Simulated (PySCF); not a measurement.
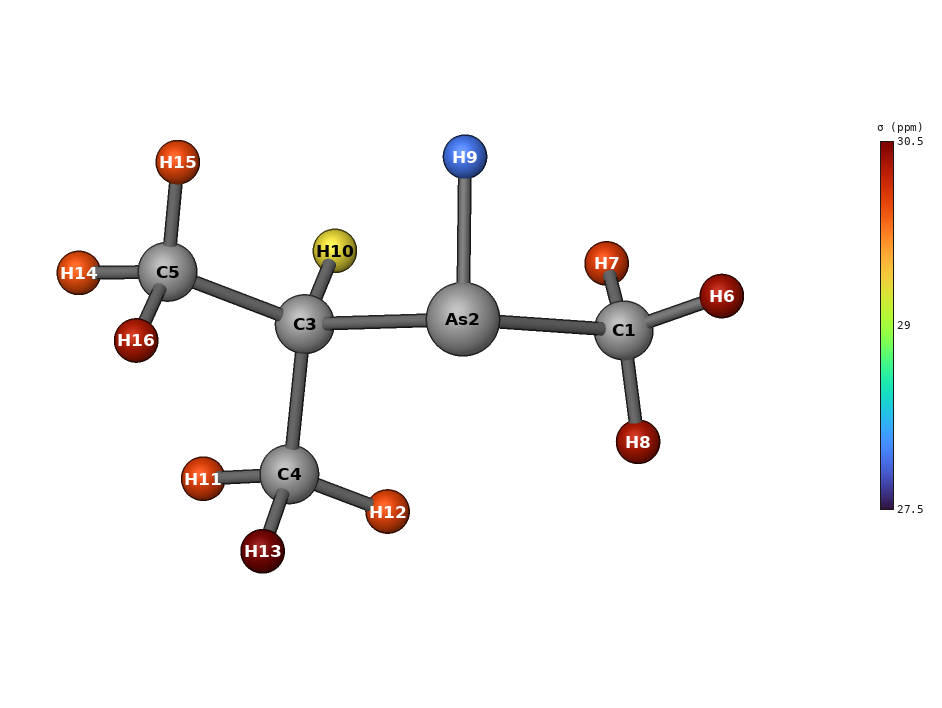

Atoms are coloured by their isotropic NMR shieldings (H only, the others grey). The geometry was computed by an optimisation with PBE0-D3(BJ)/def2-SVP. No frequency run is at hand to confirm it as a minimum. Method: GIAO PBE0/pcSseg-1 NMR shielding, non-relativistic, IEF-PCM chloroform (PySCF 2.14.0).

List the isotropic NMR shieldings of the H atoms.

```tsv
atom	σ (ppm)
H6	30.34
H7	30.05
H8	30.31
H9	27.93
H10	29.33
H11	30.04
H12	30.00
H13	30.49
H14	29.96
H15	29.99
H16	30.29
```

The PBE0/pcSseg-1 NMR shielding run behind this (16 atoms in its input) took 20 s on one thread (processor not recorded).
